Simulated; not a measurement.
# C₂H₇BeSi (charge +1): what the fields show

```
atom    x (Å)    y (Å)    z (Å)
   C   1.4501   0.0317   0.2675
   C  -1.6213  -0.4411   1.2716
  Be   1.5786   1.0631   1.5524
  Si  -0.3273   0.5894   0.4554
   H  -0.7605   1.7422  -0.3625
   H   0.3242   1.6100   1.9055
   H   1.9060   0.3221  -0.6941
   H   1.5978  -1.0467   0.4488
   H  -1.1918  -1.1491   1.9959
   H  -2.1380  -1.0226   0.4866
   H  -2.3748   0.1895   1.7697
```

Geometry: B3LYP-D3(BJ)/def2-SVP.

These are results of an electronic-structure code, isolated molecule in a Gaussian basis; Kohn-Sham density functional theory, functional PBE0, not measurements.

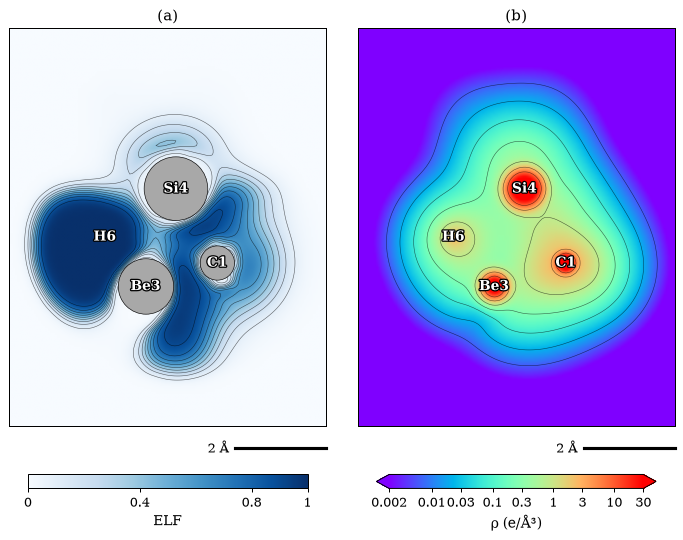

Figure 1. (a) electron localisation function; (b) electron density on the plane of atoms Si4, Be3 and H6. Grey discs cover the atomic cores in the ELF map.

Question: Interpret the plot.

Answer: The plane passes through C, Be, Si and H nuclei.
C–Be (1.65 Å): ρ is about 1 e/Å³ halfway; the ELF peaks at about 0.95 between the atoms, as expected for a polar covalent bond.
C–Si (1.87 Å): the density is about 0.94 e/Å³ at the midpoint; the ELF peaks at about 0.95 between the atoms: localised, covalent bonding.
Be–Si (2.25 Å): ρ is about 0.42 e/Å³ halfway; the ELF reaches about 0.55 near the midpoint.
Be–H (1.41 Å): ρ at the midpoint is about 0.56 e/Å³; the ELF climbs to about 1 towards the hydrogen.

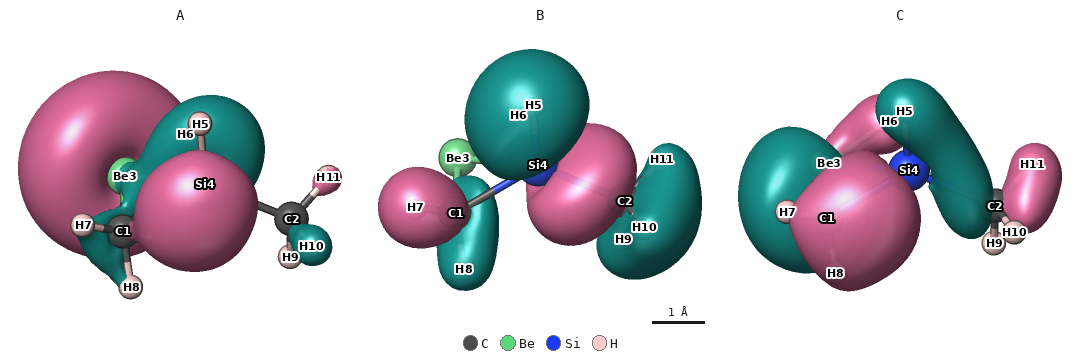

Figure 2. Three frontier orbitals at ±0.08 Å⁻³ᐟ² (teal and pink are the two phases), in no order.

Question: Which picture is the HOMO−1, the HOMO and the LUMO?

Answer: B is the HOMO−1 (−14.54 eV). By Hirshfeld shares it lies mainly on C2 (about 30 %), Si4 (about 30 %), H5 (about 20 %) and C1 (about 5 %). C is the HOMO (−13.12 eV). By Hirshfeld shares it lies mainly on C1 (about 50 %), Be3 (about 20 %) and Si4 (about 15 %). A is the LUMO (−7.65 eV). Its weight (Hirshfeld) is mainly on Be3 (about 60 %), Si4 (about 20 %) and H6 (about 5 %).

Question: What is the HOMO–LUMO gap?

Answer: 5.47 eV between the orbital energies.

Time and hardware: the run behind this (11 atoms in its input) took 5.4 s (wall time) on 2 threads of Arm Neoverse V1. The command was `dft run input.yaml --threads 2 --pin off --max-ram 4350MiB --events-out events.jsonl --progress --plain --runs-dir runs`. The host was shared with other jobs. The program was a development build.
